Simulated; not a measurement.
**CH$_{9}$GaN$_{2}$: density, localisation and related maps**

Input file:

```
crystal:
  periodic: [false, false, false]
  atoms:
    - {symbol: C, position_ang: [-0.390147, 0.527292, -0.764580]}
    - {symbol: Ga, position_ang: [1.461538, -0.198273, -0.493626]}
    - {symbol: N, position_ang: [1.569901, -1.931668, 0.329284]}
    - {symbol: N, position_ang: [1.990427, 0.653707, 1.477731]}
    - {symbol: H, position_ang: [-0.398957, 1.636776, -0.780203]}
    - {symbol: H, position_ang: [-1.075881, 0.187403, 0.039963]}
    - {symbol: H, position_ang: [-0.811664, 0.179843, -1.730251]}
    - {symbol: H, position_ang: [2.731126, 0.228318, -1.353715]}
    - {symbol: H, position_ang: [0.692031, -2.468265, 0.328767]}
    - {symbol: H, position_ang: [2.288416, -2.557712, -0.057313]}
    - {symbol: H, position_ang: [2.047611, -0.284739, 1.915504]}
    - {symbol: H, position_ang: [2.899490, 1.125697, 1.575151]}
    - {symbol: H, position_ang: [1.280677, 1.211542, 1.972109]}
basis:
  gaussian:
    orbitals: def2-TZVPD
hamiltonian:
  xc: pbe0
output: {forces: true, orbitals: {seedname: orbitals}}
```

Launched as:

```sh
dft run input.yaml --threads 2 --pin off --max-ram 4350MiB --events-out events.jsonl --progress --plain --runs-dir runs
```

Geometry: BLYP-D3(BJ)/def2-SVP.

The calculation used isolated molecule in a Gaussian basis; Kohn-Sham density functional theory, functional PBE0.

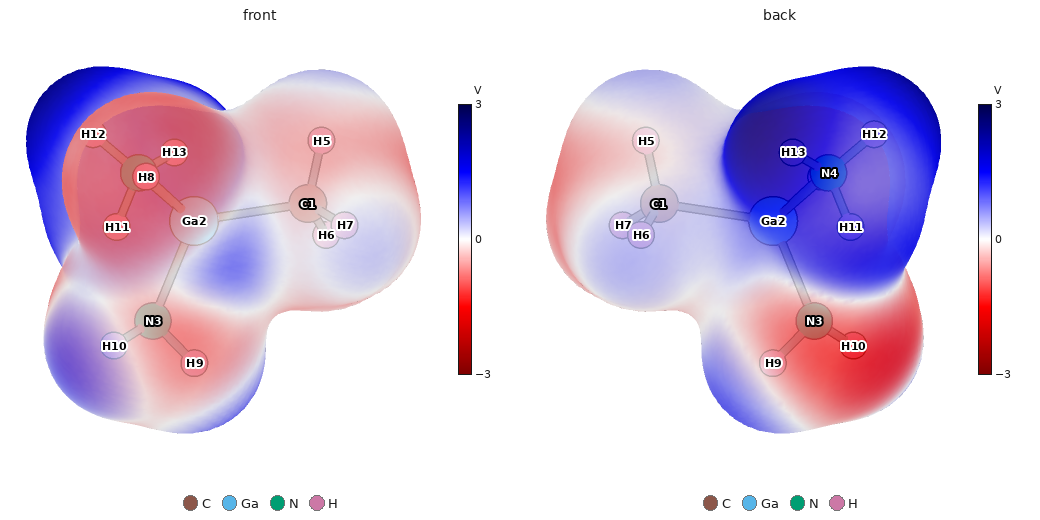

Figure 1. The electrostatic potential painted on the density surface at 0.002 e/bohr³, seen from the front and from behind; the colour scale runs from red (negative) to blue (positive).

### Which sites attract a positive test charge, and which a negative one?

A positive charge is drawn to the negative regions and a negative charge to the positive ones. The most negative region (about −1.4 V) lies over N3, the most positive (about +2.4 V) over H12 and H13. N3 is a likely acceptor of a hydrogen bond.

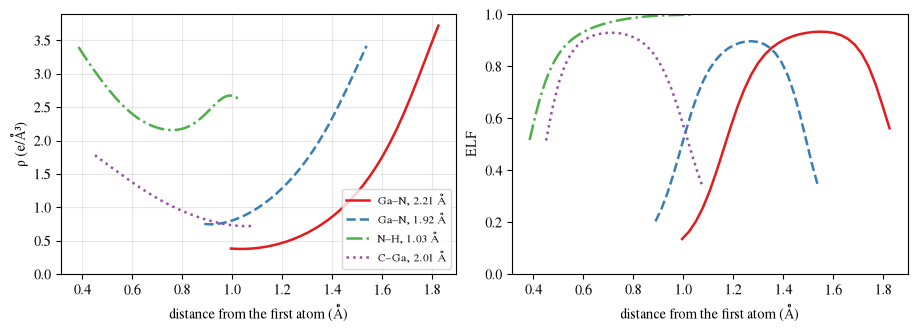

Figure 2. Total electron density and electron localisation function along straight lines between neighbouring atoms. The curves leave out the atomic cores.

### What can be read from the curves?

Ga–N (2.21 Å): ρ is about 0.39 e/Å³ halfway; the ELF peaks at about 0.95 in the valence shell of N, 0.7 Å from its nucleus, and is about 0.30 at the midpoint.
Ga–N (1.92 Å): ρ is about 0.76 e/Å³ halfway; the ELF peaks at about 0.90 in the valence shell of N, 0.6 Å from its nucleus, and is about 0.40 at the midpoint.
N–H (1.03 Å): ρ at the midpoint is about 2.7 e/Å³; the ELF climbs to about 1 towards the hydrogen, as it does in any bond to H; a covalent bond by its length.
C–Ga (2.01 Å): ρ at the midpoint is about 0.73 e/Å³; the ELF peaks at about 0.95 in the valence shell of C, 0.7 Å from its nucleus, and is about 0.55 at the midpoint.

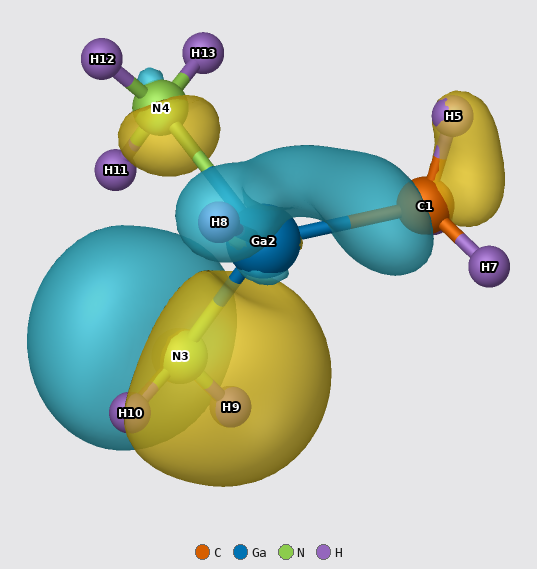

Figure 3. One frontier orbital at ±0.08 Å⁻³ᐟ² (yellow and cyan are the two phases), seen across its widest extent.

### Which orbital is it: HOMO or LUMO?

The HOMO, at −6.48 eV. By Hirshfeld shares it lies mainly on N3 (about 65 %) and Ga2 (about 10 %); largely a lone pair of N3.

Timing: the run behind this (13 atoms in its input) took 36 s on 2 threads of AMD EPYC (Zen 3). The host was shared, so the time is rough. The program was a development build.
